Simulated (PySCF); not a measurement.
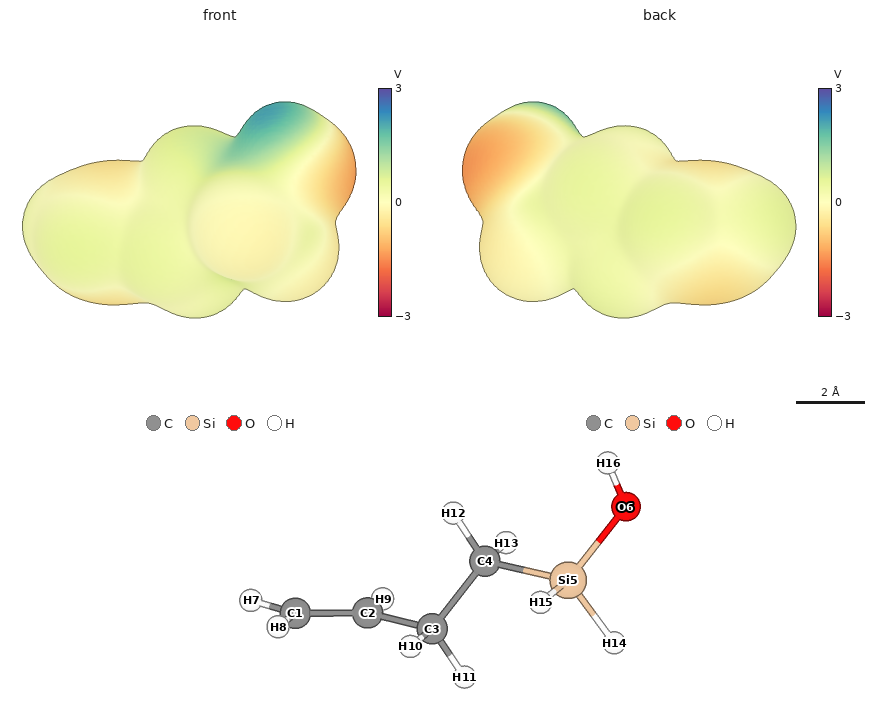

Figure 1: C₄H₁₀OSi. The electrostatic potential painted on the density surface at 0.001 e/bohr³, seen from the front and from behind; red is negative and blue positive. The bare structure is drawn below in the same view.

Geometry: PBE0-D3(BJ)/def2-SVP.

Theory: PBE0/pcSseg-1, SCF density, gas phase, non-relativistic in PySCF.

Input file:

```
{"job": {"kind": "nmr", "xc": "PBE0", "basis": "pcSseg-1"}, "charge": 0, "multiplicity": 1}
C      2.987196    -0.104608    -0.085112
C      1.831585    -0.740366    -0.280918
C      0.541008    -0.086304    -0.665132
C     -0.548386    -0.254309     0.400812
Si    -2.197421     0.512379    -0.074895
O     -3.371642     0.248488     1.080812
H      3.893414    -0.640441     0.209302
H      3.070788     0.979651    -0.215840
H      1.790509    -1.827980    -0.133325
H      0.719127     0.984667    -0.861494
H      0.186412    -0.520281    -1.618365
H     -0.207450     0.193462     1.351514
H     -0.718546    -1.324342     0.615828
H     -2.714905    -0.116258    -1.323719
H     -1.996666     1.980739    -0.312296
H     -3.262312     0.697968     1.922897
```

Command:

```sh
OMP_NUM_THREADS=1 python probes_run.py task.json out
```

> Describe the electrostatic potential map.

The most negative region (about −1.4 V) lies over O6, the most positive (about +2.1 V) over H16. O6 is a likely acceptor of a hydrogen bond.

> How polar is the molecule by this calculation?

Its dipole moment is 1.51 D.

The PBE0/pcSseg-1 NMR shielding run behind this (16 atoms in its input) took 23 s of wall time on one thread of Arm Neoverse V2, with a peak memory of 0.94 GiB. The host was shared with other jobs.
